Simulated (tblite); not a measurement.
**C₄H₉BO: geometry relaxation (part 1 of 4)**

- system: C₄H₉BO
- method: GFN2-xTB geometry optimisation, gas phase (tblite 0.8.0)

It belongs to a series of runs on one base structure; here: constitutional isomer.

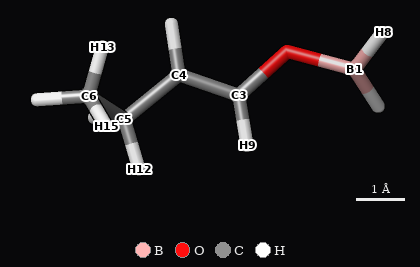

Figure 1. The structure as given in the input (stick view, seen at a tilt; atoms are numbered from 1 in the order of the input). Bond lengths as drawn: B–H 1.17 to 1.18 Å, B–O 1.51 Å, C–C 1.34 to 1.53 Å, C–H 1.08 to 1.12 Å and C–O 1.39 Å.

**The input**
```
{"job": {"kind": "relax", "xc": "GFN2-xTB", "basis": "xTB"}, "charge": 0, "multiplicity": 1}
B      3.338400     0.633400    -0.133900
O      2.048200     0.432100    -0.898800
C      0.984000    -0.236200    -0.299700
C     -0.231700    -0.124200    -0.848800
C     -1.423700    -0.812100    -0.257800
C     -2.410600     0.310100     0.075500
H      3.959000    -0.354400     0.037600
H      3.811100     1.698600    -0.192100
H      1.089900    -0.838400     0.590500
H     -0.323200     0.484600    -1.742300
H     -1.840100    -1.534400    -0.998900
H     -1.176900    -1.415800     0.629900
H     -2.141300     1.227600    -0.478600
H     -3.430300    -0.013000    -0.168500
H     -2.257300     0.550200     1.158400
```

The first line tells a small driver script what to run in tblite; the rest is the geometry in Å.

Hardware: 1 CPU thread, shared host.

Command:
```bash
OMP_NUM_THREADS=1 python <driver script> task.json out
```

**Output**
```
step      E/eV     max force
  0    -501.41160    3.653
  1    -501.80521    2.470
  2    -501.90009    5.267
  3    -502.12960    1.101
  4    -502.18917    0.893
  5    -502.26950    0.539
  6    -502.28740    0.490
  7    -502.32105    0.462
  8    -502.33882    0.412
  9    -502.36267    0.423
 10    -502.38432    0.430
 11    -502.40258    0.316
 12    -502.41290    0.303
 13    -502.42314    0.314
 14    -502.43708    0.347
 15    -502.45230    0.359
 16    -502.46444    0.258
 17    -502.47492    0.311
 18    -502.48722    0.315
 19    -502.50137    0.418
 20    -502.51627    0.382
 21    -502.52946    0.270
 22    -502.54065    0.289
 23    -502.55012    0.227
 24    -502.55722    0.213
 25    -502.56176    0.191
 26    -502.56456    0.171
 27    -502.56770    0.203
 28    -502.57096    0.166
 29    -502.57889    0.154
 30    -502.58317    0.164
 31    -502.59037    0.200
 32    -502.59595    0.171
 33    -502.60112    0.148
 34    -502.60478    0.151
 35    -502.60736    0.110
 36    -502.60901    0.120
 37    -502.61025    0.097
 38    -502.61147    0.092
 39    -502.61281    0.082
 40    -502.61386    0.077
 41    -502.61469    0.079
 42    -502.61575    0.075
 43    -502.61691    0.077
 44    -502.61806    0.084
 45    -502.61907    0.077
 46    -502.62013    0.092
 47    -502.62152    0.097
 48    -502.62346    0.107
 49    -502.62563    0.125
 50    -502.62740    0.110
 51    -502.62852    0.095
 52    -502.62932    0.110
 53    -502.63011    0.098
 54    -502.63107    0.079
 55    -502.63177    0.048
 56    -502.63216    0.047
 57    -502.63247    0.037
 58    -502.63263    0.031
 59    -502.63272    0.021
 60    -502.63280    0.021
 61    -502.63289    0.024
 62    -502.63300    0.031
 63    -502.63312    0.033
 64    -502.63324    0.029
 65    -502.63336    0.029
 66    -502.63348    0.031
 67    -502.63364    0.039
 68    -502.63382    0.039
 69    -502.63399    0.030
 70    -502.63411    0.035
 71    -502.63423    0.031
 72    -502.63436    0.032
 73    -502.63448    0.026
 74    -502.63454    0.015
 75    -502.63458    0.015
 76    -502.63461    0.016
 77    -502.63465    0.019
 78    -502.63469    0.015
 79    -502.63471    0.010
```

**Trajectory as extended XYZ (Å, eV, eV/Å), 53 of the 80 frames kept, from step=0 to step=79**
```
15
Properties=species:S:1:pos:R:3:forces:R:3 step=0 energy=-501.41160
B     3.3384    0.6334   -0.1339   -2.2340  -1.0440  -2.6680
O     2.0482    0.4321   -0.8988    1.6980   0.4500   3.2030
C     0.9840   -0.2362   -0.2997    0.0140   0.4400  -1.4360
C    -0.2317   -0.1242   -0.8488    1.1330  -0.6330   0.3310
C    -1.4237   -0.8121   -0.2578   -0.0320  -0.1190  -0.7600
C    -2.4106    0.3101    0.0755    0.0800   0.1410   0.7480
H     3.9590   -0.3544    0.0376   -0.2500   0.2200   0.6180
H     3.8111    1.6986   -0.1921   -0.1420  -0.0200   0.0280
H     1.0899   -0.8384    0.5905    0.5890   0.0890   0.0470
H    -0.3232    0.4846   -1.7423   -0.2640  -0.2240   0.1810
H    -1.8401   -1.5344   -0.9989    0.1230   0.5660   0.2990
H    -1.1769   -1.4158    0.6299    0.0840   0.3570  -0.2820
H    -2.1413    1.2276   -0.4786   -0.4100  -0.5410   0.1540
H    -3.4303   -0.0130   -0.1685    0.2510   0.4300   0.4240
H    -2.2573    0.5502    1.1584   -0.6410  -0.1110  -0.8880
15
Properties=species:S:1:pos:R:3:forces:R:3 step=2 energy=-501.90009
B     3.2494    0.5892   -0.2582    5.0410   0.4970   1.4430
O     2.1145    0.4612   -0.7487   -4.6910   0.2340  -0.9020
C     1.0231   -0.2342   -0.3323   -1.1110  -0.4340  -0.2160
C    -0.2126   -0.1465   -0.8603    1.6190  -0.2200   0.3210
C    -1.4171   -0.8098   -0.2809    0.2200   0.2830   0.3260
C    -2.4059    0.3094    0.0946    0.1010  -0.3740  -0.7010
H     3.9439   -0.3424    0.0697   -0.2850   0.1160   0.2650
H     3.7972    1.6865   -0.1939   -0.4900  -0.6320  -0.3800
H     1.1187   -0.8266    0.5801    0.3880   0.0390  -0.1540
H    -0.3366    0.4700   -1.7297   -0.2280   0.0390  -0.2700
H    -1.8376   -1.5100   -0.9917   -0.2150   0.0120  -0.3270
H    -1.1728   -1.3972    0.6131    0.1460   0.1480  -0.1700
H    -2.1620    1.2029   -0.4716   -0.1590   0.0700  -0.0980
H    -3.4187    0.0087   -0.1456   -0.1480   0.0870   0.2360
H    -2.2880    0.5470    1.1279   -0.1890   0.1330   0.6240
15
Properties=species:S:1:pos:R:3:forces:R:3 step=3 energy=-502.12960
B     3.2937    0.5971   -0.2352    0.3220  -0.0760  -0.4480
O     2.0751    0.4596   -0.7706    0.0530   0.8990   0.6330
C     1.0102   -0.2370   -0.3313   -0.1660  -0.5350   0.3120
C    -0.2024   -0.1459   -0.8562    0.1390  -0.1990  -0.1970
C    -1.4165   -0.8083   -0.2765    0.2500   0.1460  -0.0330
C    -2.4057    0.3070    0.0881    0.1130  -0.1570  -0.1770
H     3.9436   -0.3429    0.0682   -0.1390  -0.0310   0.3560
H     3.7954    1.6836   -0.1963   -0.2860  -0.3840  -0.3020
H     1.1184   -0.8278    0.5804    0.3610   0.0010  -0.1260
H    -0.3367    0.4719   -1.7330   -0.1470  -0.0960  -0.0460
H    -1.8393   -1.5124   -0.9945   -0.0950   0.1560  -0.1670
H    -1.1722   -1.3981    0.6137    0.1350   0.1410  -0.1260
H    -2.1609    1.2059   -0.4730   -0.1770  -0.0100  -0.0790
H    -3.4209    0.0070   -0.1464   -0.1050   0.0990   0.2270
H    -2.2861    0.5482    1.1351   -0.2580   0.0460   0.1710
15
Properties=species:S:1:pos:R:3:forces:R:3 step=5 energy=-502.26950
B     3.3228    0.5790   -0.2909   -0.3430  -0.0800   0.2480
O     2.0543    0.5275   -0.6855    0.1060   0.4570   0.0120
C     1.0205   -0.2639   -0.3283   -0.1830   0.2830  -0.0610
C    -0.1860   -0.1678   -0.8735    0.2180  -0.0540   0.0890
C    -1.3994   -0.8009   -0.2888   -0.1870  -0.1790   0.0020
C    -2.3971    0.2981    0.0846   -0.1350   0.1400   0.0510
H     3.9286   -0.3430    0.1046    0.0120  -0.2670   0.0990
H     3.7724    1.6542   -0.2222    0.2300   0.1460  -0.4050
H     1.1557   -0.8296    0.5739    0.2020  -0.4280   0.2580
H    -0.3509    0.4603   -1.7334    0.0680  -0.0010  -0.1310
H    -1.8451   -1.4920   -1.0044   -0.0770   0.0330  -0.1640
H    -1.1596   -1.3825    0.5998    0.1690  -0.0530   0.0100
H    -2.1806    1.1985   -0.4776   -0.0450   0.1350  -0.1180
H    -3.4252    0.0198   -0.1225   -0.0410  -0.1320   0.0380
H    -2.3148    0.5503    1.1366    0.0070   0.0020   0.0710
15
Properties=species:S:1:pos:R:3:forces:R:3 step=6 energy=-502.28740
B     3.3226    0.5760   -0.2930   -0.2570  -0.0170   0.3120
O     2.0524    0.5432   -0.6759   -0.0700   0.2430   0.0120
C     1.0196   -0.2637   -0.3274    0.1510   0.2930   0.1520
C    -0.1818   -0.1710   -0.8750   -0.0890  -0.0130   0.0100
C    -1.3998   -0.8024   -0.2897   -0.1360  -0.0940  -0.0450
C    -2.3981    0.2988    0.0843   -0.0910   0.1330   0.0840
H     3.9269   -0.3471    0.1105   -0.0410  -0.2170   0.0520
H     3.7729    1.6525   -0.2317    0.2650   0.1140  -0.3960
H     1.1633   -0.8363    0.5767    0.1530  -0.3040   0.0700
H    -0.3516    0.4589   -1.7354    0.1030  -0.0310  -0.0690
H    -1.8471   -1.4892   -1.0084   -0.0700   0.0170  -0.1390
H    -1.1555   -1.3814    0.5983    0.1370  -0.0810   0.0180
H    -2.1837    1.1998   -0.4801   -0.0460   0.0960  -0.0860
H    -3.4265    0.0192   -0.1190   -0.0370  -0.1370   0.0170
H    -2.3181    0.5506    1.1385    0.0300  -0.0010   0.0070
15
Properties=species:S:1:pos:R:3:forces:R:3 step=8 energy=-502.33882
B     3.3127    0.5719   -0.2776    0.0770   0.2390   0.2300
O     2.0395    0.5976   -0.6471   -0.1990  -0.2880   0.1590
C     1.0227   -0.2481   -0.3096    0.1070   0.1240   0.2990
C    -0.1747   -0.1802   -0.8766   -0.1780   0.0910   0.0700
C    -1.4061   -0.8082   -0.2951    0.0740   0.1170  -0.0460
C    -2.4043    0.3064    0.0863    0.0440  -0.0780  -0.0200
H     3.9154   -0.3696    0.1294   -0.2960   0.0780  -0.0520
H     3.7910    1.6495   -0.2846    0.2520  -0.1700  -0.2780
H     1.1936   -0.8681    0.5805    0.0150   0.1350  -0.3660
H    -0.3460    0.4517   -1.7435    0.1640  -0.0910   0.1380
H    -1.8578   -1.4806   -1.0278   -0.0270   0.0240   0.0190
H    -1.1370   -1.3837    0.5932   -0.0680  -0.0620  -0.1200
H    -2.1960    1.2078   -0.4909   -0.0810  -0.0860   0.0650
H    -3.4324    0.0094   -0.1081    0.0390  -0.0600   0.0000
H    -2.3249    0.5523    1.1440    0.0780   0.0270  -0.0990
15
Properties=species:S:1:pos:R:3:forces:R:3 step=9 energy=-502.36267
B     3.3056    0.5777   -0.2595    0.1280   0.2070   0.0320
O     2.0305    0.6172   -0.6302   -0.0240  -0.2710   0.2120
C     1.0223   -0.2338   -0.2928   -0.0970  -0.0400   0.1610
C    -0.1733   -0.1817   -0.8727   -0.0590   0.1190   0.1180
C    -1.4088   -0.8091   -0.2986    0.1170   0.1120  -0.0360
C    -2.4074    0.3087    0.0869    0.0790  -0.1730  -0.0650
H     3.9008   -0.3802    0.1366   -0.3630   0.2150  -0.0340
H     3.8105    1.6443   -0.3220    0.1950  -0.2500  -0.1800
H     1.2095   -0.8829    0.5732   -0.0400   0.2240  -0.3060
H    -0.3371    0.4458   -1.7443    0.1460  -0.0410   0.1670
H    -1.8644   -1.4760   -1.0377    0.0230   0.0610   0.0950
H    -1.1292   -1.3876    0.5872   -0.1650  -0.0410  -0.1650
H    -2.2045    1.2103   -0.4948   -0.0890  -0.1380   0.0980
H    -3.4342    0.0013   -0.1031    0.0630  -0.0180   0.0060
H    -2.3248    0.5540    1.1443    0.0850   0.0360  -0.1040
15
Properties=species:S:1:pos:R:3:forces:R:3 step=11 energy=-502.40258
B     3.2990    0.5947   -0.2348    0.0080  -0.0220  -0.2240
O     2.0172    0.6408   -0.5862    0.1850   0.0680   0.0290
C     1.0164   -0.2128   -0.2619   -0.1460  -0.1120  -0.1080
C    -0.1712   -0.1784   -0.8600    0.0880   0.1140   0.0950
C    -1.4078   -0.8066   -0.3072    0.0230  -0.0140   0.0080
C    -2.4084    0.3032    0.0855    0.0280  -0.1210  -0.0290
H     3.8562   -0.3850    0.1499   -0.2260   0.2060   0.0810
H     3.8526    1.6216   -0.3937    0.1150  -0.1720  -0.0490
H     1.2345   -0.8975    0.5502   -0.1060   0.0380   0.1590
H    -0.3152    0.4356   -1.7370    0.0630   0.1740   0.0590
H    -1.8731   -1.4633   -1.0488    0.0810   0.0450   0.0450
H    -1.1260   -1.3960    0.5679   -0.2030  -0.0800  -0.0640
H    -2.2241    1.2060   -0.4967   -0.0450  -0.1000   0.0220
H    -3.4337   -0.0128   -0.0934    0.0290  -0.0370   0.0050
H    -2.3208    0.5585    1.1384    0.1050   0.0120  -0.0300
15
Properties=species:S:1:pos:R:3:forces:R:3 step=12 energy=-502.41290
B     3.2990    0.5992   -0.2342   -0.0510  -0.0750  -0.2200
O     2.0156    0.6471   -0.5715    0.0970   0.1500  -0.0920
C     1.0142   -0.2098   -0.2552   -0.0010  -0.0470  -0.0970
C    -0.1702   -0.1746   -0.8549    0.0590   0.0920   0.0400
C    -1.4062   -0.8055   -0.3098   -0.0160  -0.0450   0.0120
C    -2.4075    0.2984    0.0846   -0.0140  -0.0390   0.0150
H     3.8376   -0.3805    0.1555   -0.1060   0.0900   0.1320
H     3.8668    1.6103   -0.4144    0.1150  -0.0850  -0.0440
H     1.2389   -0.8992    0.5459   -0.1140  -0.0410   0.2780
H    -0.3077    0.4364   -1.7327    0.0300   0.2340   0.0210
H    -1.8734   -1.4585   -1.0503    0.0750   0.0070  -0.0350
H    -1.1304   -1.4000    0.5606   -0.1610  -0.1100   0.0120
H    -2.2310    1.2017   -0.4961   -0.0190  -0.0550  -0.0320
H    -3.4326   -0.0171   -0.0904   -0.0010  -0.0680   0.0070
H    -2.3176    0.5600    1.1353    0.1070  -0.0080   0.0030
15
Properties=species:S:1:pos:R:3:forces:R:3 step=14 energy=-502.43708
B     3.2974    0.6058   -0.2457   -0.0320  -0.0510  -0.1170
O     2.0117    0.6696   -0.5481   -0.1940   0.0960  -0.2710
C     1.0142   -0.2046   -0.2423    0.2300   0.0810   0.0760
C    -0.1665   -0.1602   -0.8422   -0.0290   0.0020  -0.0480
C    -1.4034   -0.8053   -0.3152   -0.0200  -0.0420  -0.0110
C    -2.4070    0.2866    0.0841   -0.0600   0.1010   0.0590
H     3.7907   -0.3677    0.1784    0.1220  -0.1730   0.2080
H     3.9072    1.5799   -0.4651    0.0600   0.0170  -0.0580
H     1.2402   -0.9041    0.5534   -0.1020   0.0330   0.2120
H    -0.2888    0.4550   -1.7207   -0.0350   0.2310   0.0770
H    -1.8694   -1.4484   -1.0585    0.0540  -0.0530  -0.2050
H    -1.1503   -1.4175    0.5463   -0.0320  -0.1100   0.0960
H    -2.2473    1.1888   -0.4982    0.0160   0.0220  -0.1240
H    -3.4307   -0.0325   -0.0828   -0.0460  -0.1070   0.0520
H    -2.3025    0.5625    1.1290    0.0700  -0.0460   0.0540
15
Properties=species:S:1:pos:R:3:forces:R:3 step=15 energy=-502.45230
B     3.2952    0.6089   -0.2581    0.0260  -0.0570  -0.0160
O     2.0074    0.6853   -0.5440   -0.2290  -0.0180  -0.2760
C     1.0173   -0.2009   -0.2337    0.1820   0.1510   0.1350
C    -0.1635   -0.1491   -0.8336   -0.0510  -0.0690  -0.0430
C    -1.4020   -0.8064   -0.3182   -0.0110  -0.0280  -0.0310
C    -2.4081    0.2805    0.0849   -0.0440   0.1100   0.0370
H     3.7627   -0.3616    0.1986    0.1690  -0.2040   0.1930
H     3.9356    1.5597   -0.4973   -0.0170   0.0100  -0.0690
H     1.2352   -0.9050    0.5664   -0.0500   0.1530   0.0750
H    -0.2771    0.4761   -1.7102   -0.0670   0.1510   0.1690
H    -1.8640   -1.4437   -1.0686    0.0570  -0.0380  -0.2490
H    -1.1670   -1.4330    0.5398    0.0460  -0.0490   0.0590
H    -2.2568    1.1802   -0.5026    0.0110   0.0390  -0.1400
H    -3.4304   -0.0458   -0.0772   -0.0430  -0.0930   0.1000
H    -2.2889    0.5629    1.1264    0.0210  -0.0570   0.0550
15
Properties=species:S:1:pos:R:3:forces:R:3 step=17 energy=-502.47492
B     3.2926    0.6071   -0.2771    0.0580  -0.1070   0.1110
O     2.0014    0.6969   -0.5644    0.0460  -0.1660  -0.0780
C     1.0220   -0.1909   -0.2220   -0.1100   0.1520   0.0650
C    -0.1610   -0.1364   -0.8220   -0.0360  -0.0980   0.0430
C    -1.4017   -0.8104   -0.3221   -0.0190  -0.0010  -0.0610
C    -2.4109    0.2762    0.0865    0.0260  -0.0180  -0.0470
H     3.7382   -0.3590    0.2316    0.0780  -0.0360   0.0790
H     3.9676    1.5350   -0.5328   -0.1360  -0.0710  -0.0880
H     1.2196   -0.8924    0.5918    0.0940   0.2810  -0.0960
H    -0.2672    0.5155   -1.6854   -0.1010  -0.0220   0.2420
H    -1.8502   -1.4409   -1.0921    0.0780   0.0650  -0.1520
H    -1.1901   -1.4555    0.5351    0.1110   0.0800  -0.0940
H    -2.2659    1.1703   -0.5148   -0.0430  -0.0120  -0.0660
H    -3.4313   -0.0672   -0.0663    0.0120  -0.0070   0.1600
H    -2.2677    0.5597    1.1262   -0.0570  -0.0390  -0.0180
15
Properties=species:S:1:pos:R:3:forces:R:3 step=18 energy=-502.48722
B     3.2923    0.6019   -0.2823    0.0320  -0.1010   0.1150
O     2.0001    0.6967   -0.5802    0.2350  -0.1840   0.0560
C     1.0219   -0.1813   -0.2153   -0.2210   0.0870  -0.0220
C    -0.1612   -0.1347   -0.8165   -0.0120  -0.0270   0.0880
C    -1.4027   -0.8129   -0.3253   -0.0210   0.0120  -0.0580
C    -2.4119    0.2753    0.0862    0.0430  -0.0980  -0.0760
H     3.7335   -0.3610    0.2490    0.0030   0.0730   0.0180
H     3.9759    1.5240   -0.5486   -0.1710  -0.1300  -0.0830
H     1.2144   -0.8779    0.6022    0.1590   0.2580  -0.0860
H    -0.2673    0.5335   -1.6669   -0.1120  -0.0700   0.1820
H    -1.8414   -1.4388   -1.1084    0.0740   0.1120  -0.0590
H    -1.1961   -1.4629    0.5319    0.0990   0.1050  -0.1600
H    -2.2700    1.1667   -0.5232   -0.0780  -0.0620   0.0010
H    -3.4318   -0.0770   -0.0566    0.0360   0.0380   0.1530
H    -2.2601    0.5566    1.1265   -0.0650  -0.0140  -0.0710
15
Properties=species:S:1:pos:R:3:forces:R:3 step=20 energy=-502.51627
B     3.2944    0.5846   -0.2882   -0.0190  -0.0670   0.0970
O     2.0033    0.6955   -0.5984    0.3440  -0.0860   0.1430
C     1.0161   -0.1511   -0.1954   -0.1410  -0.0700  -0.1240
C    -0.1631   -0.1308   -0.7991    0.0250   0.2080   0.1050
C    -1.4051   -0.8171   -0.3390   -0.0030   0.0310  -0.0110
C    -2.4128    0.2668    0.0822   -0.0200  -0.1420  -0.0440
H     3.7152   -0.3633    0.2970   -0.0500   0.1920  -0.0600
H     3.9900    1.4838   -0.6058   -0.1610  -0.1990  -0.0400
H     1.2206   -0.8335    0.6200    0.1990   0.0450   0.1060
H    -0.2727    0.5696   -1.6145   -0.1280  -0.0290  -0.1160
H    -1.8187   -1.4231   -1.1536    0.0240   0.1220   0.0770
H    -1.2021   -1.4756    0.5109    0.0440   0.0210  -0.1620
H    -2.2900    1.1524   -0.5436   -0.1210  -0.1180   0.0930
H    -3.4318   -0.0995   -0.0212    0.0020   0.0460   0.0540
H    -2.2478    0.5494    1.1210    0.0040   0.0460  -0.1170
15
Properties=species:S:1:pos:R:3:forces:R:3 step=21 energy=-502.52946
B     3.2966    0.5757   -0.2895   -0.0120  -0.0400   0.0950
O     2.0082    0.6971   -0.5957    0.1880  -0.0140   0.0530
C     1.0132   -0.1369   -0.1852    0.0330  -0.1040  -0.0720
C    -0.1639   -0.1236   -0.7881    0.0130   0.2620   0.0660
C    -1.4052   -0.8176   -0.3474    0.0180   0.0430   0.0150
C    -2.4135    0.2584    0.0794   -0.0760  -0.0810   0.0080
H     3.6992   -0.3597    0.3222    0.0080   0.1480  -0.0430
H     3.9972    1.4555   -0.6429   -0.1150  -0.1820  -0.0140
H     1.2316   -0.8122    0.6290    0.1520  -0.0550   0.1720
H    -0.2764    0.5859   -1.5909   -0.1210   0.0280  -0.2400
H    -1.8079   -1.4105   -1.1751   -0.0050   0.0850   0.0670
H    -1.2041   -1.4822    0.4944    0.0350  -0.0560  -0.0990
H    -2.3057    1.1412   -0.5515   -0.1200  -0.0940   0.0760
H    -3.4318   -0.1106   -0.0009   -0.0520  -0.0030  -0.0020
H    -2.2418    0.5475    1.1144    0.0530   0.0630  -0.0820
15
Properties=species:S:1:pos:R:3:forces:R:3 step=23 energy=-502.55012
B     3.3012    0.5614   -0.2903    0.0110   0.0240   0.0630
O     2.0188    0.7056   -0.5855   -0.1640   0.0030  -0.1080
C     1.0143   -0.1184   -0.1668    0.2190  -0.0290   0.0520
C    -0.1635   -0.0946   -0.7648   -0.0210   0.1670  -0.0200
C    -1.4027   -0.8151   -0.3615    0.0480   0.0720   0.0370
C    -2.4196    0.2392    0.0766   -0.1130   0.0460   0.0810
H     3.6647   -0.3449    0.3689    0.1640  -0.0190   0.0530
H     4.0130    1.3918   -0.7159   -0.0040  -0.0920   0.0220
H     1.2565   -0.7815    0.6544    0.0000  -0.0790   0.0690
H    -0.2845    0.6197   -1.5632   -0.0430   0.0250  -0.2100
H    -1.7897   -1.3836   -1.2102   -0.0100   0.0350  -0.0040
H    -1.2099   -1.5019    0.4600    0.0620  -0.1090  -0.0080
H    -2.3421    1.1157   -0.5622   -0.1120  -0.0030  -0.0150
H    -3.4358   -0.1341    0.0337   -0.1120  -0.1040  -0.0370
H    -2.2249    0.5487    1.0992    0.0740   0.0630   0.0230
```

The GFN2-xTB geometry optimisation behind this (15 atoms in its input) took 0.6 s on one thread of Arm Neoverse N1, with a peak memory of 0.18 GiB. The machine was shared, so the time is rough.
